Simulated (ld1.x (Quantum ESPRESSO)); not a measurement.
Tm: pseudopotential generation

Thulium (Tm, Z = 69), core [Xe] 4f12, reference valence 5d1 6s2 6p0, valence charge 3. Level asked for: PAW potential, PBE, scalar-relativistic, made with ld1.x (Quantum ESPRESSO) 7.5.

### Input file
```
 &input
   title='Tm', zed=69., rel=1, dft='PBE', iswitch=3,
   config='[Xe] 4f12 5d1 6s2 6p0',
   nld=3, rlderiv=4.45, eminld=-2.0, emaxld=5.0, deld=0.02
 /
 &inputp
   pseudotype=3, lpaw=.true., tm=.true., lloc=-1, rcloc=3.85,
   nlcc=.true., new_core_ps=.true.,
   which_augfun='GAUSS', rmatch_augfun=2.50,
   file_pseudopw='Tm.UPF', file_wfcaegen='ae.wfc', file_wfcncgen='nc.wfc', file_beta='beta', file_chi='chi', file_wfcusgen='us.wfc'
 /
6
6S  1  0   2.00   0.00  2.40  3.10  0.0
6S  1  0   0.00   0.10  2.40  3.10  0.0
6P  2  1   0.00   0.00  3.05  4.10  0.0
6P  2  1   0.00   1.65  3.05  4.10  0.0
5D  3  2   1.00   0.00  2.50  2.65  0.0
5D  3  2   0.00   0.90  2.50  2.65  0.0
 &test
   configts(1)='5d1 6s2 6p0'
 /
```

Launched with:
```bash
ld1.x < Tm.in > Tm.out
```

### Output
```
     Program LD1 v.7.5
     --------------------------- All-electron run ----------------------------

     Tm
     scalar relativistic calculation

     atomic number is 69.00
     dft =PBE   lsd =0 sic =0 latt =0  beta=0.20 tr2=1.0E-14
     Exchange-correlation= PBE
                           (   1   4   3   4   0   0   0)
     mesh =1269 r(mesh) = 101.07810 a.u. xmin = -7.00 dx = 0.01250
     1 Ry =  13.60569312 eV, c = 137.03599908

     n l     nl                  e(Ry)          e(Ha)          e(eV)
     1 0     1S 1( 2.00)     -4358.3698     -2179.1849    -59298.6417
     2 0     2S 1( 2.00)      -735.7660      -367.8830    -10010.6061
     2 1     2P 1( 6.00)      -649.6279      -324.8139     -8838.6378
     3 0     3S 1( 2.00)      -165.8262       -82.9131     -2256.1799
     3 1     3P 1( 6.00)      -139.7481       -69.8741     -1901.3703
     4 0     4S 1( 2.00)       -33.1176       -16.5588      -450.5878
     4 1     4P 1( 6.00)       -24.5410       -12.2705      -333.8978
     3 2     3D 1(10.00)      -107.5734       -53.7867     -1463.6101
     5 0     5S 1( 2.00)        -4.2380        -2.1190       -57.6612
     5 1     5P 1( 6.00)        -2.2334        -1.1167       -30.3868
     4 2     4D 1(10.00)       -13.1553        -6.5776      -178.9867
     4 3     4F 1(12.00)        -0.7031        -0.3515        -9.5660
     5 2     5D 1( 1.00)        -0.1450        -0.0725        -1.9725
     6 0     6S 1( 2.00)        -0.3301        -0.1651        -4.4918
     6 1     6P 1( 0.00)        -0.0982        -0.0491        -1.3363

     final scf error:  7.2E-15 reached in  29 iterations

     Etot =  -27134.584776 Ry,  -13567.292388 Ha, -369184.833484 eV

     Ekin =   29498.032809 Ry,   14749.016404 Ha,  401341.182130 eV
     Encl =  -66664.923321 Ry,  -33332.461660 Ha, -907022.488769 eV
     Eh   =   10601.799770 Ry,    5300.899885 Ha,  144244.834216 eV
     Exc  =    -569.494034 Ry,    -284.747017 Ha,   -7748.361060 eV

     normalization and overlap integrals

     s(1S/1S) =  1.000000  <r> =   0.0200  <r2> =    0.0005  r(max) =   0.0126
     s(2S/2S) =  1.000000  <r> =   0.0849  <r2> =    0.0085  r(max) =   0.0718
     s(2P/2P) =  1.000000  <r> =   0.0754  <r2> =    0.0069  r(max) =   0.0588
     s(3S/3S) =  1.000000  <r> =   0.2210  <r2> =    0.0558  r(max) =   0.2026
     s(3P/3P) =  1.000000  <r> =   0.2203  <r2> =    0.0563  r(max) =   0.2001
     s(4S/4S) =  1.000000  <r> =   0.4974  <r2> =    0.2793  r(max) =   0.4623
     s(4P/4P) =  1.000000  <r> =   0.5277  <r2> =    0.3169  r(max) =   0.4860
     s(3D/3D) =  1.000000  <r> =   0.1999  <r2> =    0.0469  r(max) =   0.1638
     s(5S/5S) =  1.000000  <r> =   1.2134  <r2> =    1.6581  r(max) =   1.0815
     s(5P/5P) =  1.000000  <r> =   1.4377  <r2> =    2.3551  r(max) =   1.2410
     s(4D/4D) =  1.000000  <r> =   0.5699  <r2> =    0.3770  r(max) =   0.4983
     s(4F/4F) =  1.000000  <r> =   0.7581  <r2> =    0.7640  r(max) =   0.4921
     s(5D/5D) =  1.000000  <r> =   2.8883  <r2> =   10.6263  r(max) =   1.8746
     s(6S/6S) =  1.000000  <r> =   3.7391  <r2> =   15.9473  r(max) =   3.1689
     s(6P/6P) =  1.000000  <r> =   5.4597  <r2> =   34.6531  r(max) =   4.3859

     ------------------------ End of All-electron run ------------------------

     --------------------- Generating PAW atomic setup --------------------

      Generating local potential from pseudized AE potential:
      Matching radius rcloc =   3.8500

      Local pseudo, rcloc= 3.822 Estimated cut-off energy=     1.65 Ry

      Computing core charge for nlcc:

       r > 2.26 : true rho core
      Core charge pseudized with two Bessel functions
      Integrated core pseudo-charge :   9.89
      Wfc-us  6S rcutus= 3.130  Estimated cut-off energy=    12.58 Ry
      Wfc-us  6S rcutus= 3.130  Estimated cut-off energy=     5.19 Ry
      Wfc-us  6P rcutus= 4.120  Estimated cut-off energy=     4.36 Ry
      Wfc-us  6P rcutus= 4.120  Estimated cut-off energy=     9.04 Ry
      Wfc-us  5D rcutus= 2.627  Estimated cut-off energy=    16.44 Ry
      Wfc-us  5D rcutus= 2.627  Estimated cut-off energy=    24.58 Ry

     Required augmentation: GAUSS   radius:    2.500000
     Message from routine us2paw:
     GAUSS augmentation functions are ususally harder than BESSEL; use BESSEL instead unless you have discontinuity in local potential

 %%%%%%%%%%%%%%%%%%%%%%%%%%%%%%%%%%%%%%%%%%%%%%%%%%%%%%%%%%%%%%%%%%%%%%%%%%%%%%
     Error in routine new_paw_hamiltonian (1):
     negative rho
 %%%%%%%%%%%%%%%%%%%%%%%%%%%%%%%%%%%%%%%%%%%%%%%%%%%%%%%%%%%%%%%%%%%%%%%%%%%%%%

     stopping ...
```

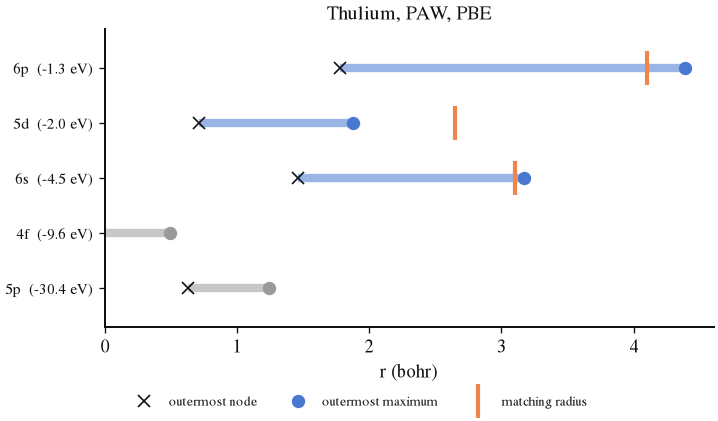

**Figure 1.** Outer shells of the all-electron reference atom: each bar runs from the outermost node (or the nucleus) to the outermost maximum of u(r); the tick is the radius chosen for the pseudo-wave. Shells without a tick have no pseudo-wave of their own. Levels, nodes and maxima are from ld1.x, scalar-relativistic.

- Radii against the shells: 6s: 3.10 bohr, between node and maximum; 5d: 2.65 bohr, outside the maximum; 6p: 4.10 bohr, between node and maximum.

### Outcome

- outcome: ended with an error
- hardware: 1 CPU thread, shared host

### What went wrong

The generator stopped with the message “new_paw_hamiltonian: negative rho”. In words: the spherical valence density built from the smooth waves and the augmentation charge turned negative at some radius. The open f shell is frozen into the core, so the potential fits one valence alone and carries no f magnetism.

Cost: the run behind this lasted 0.16 s of wall time on one thread (processor not recorded).
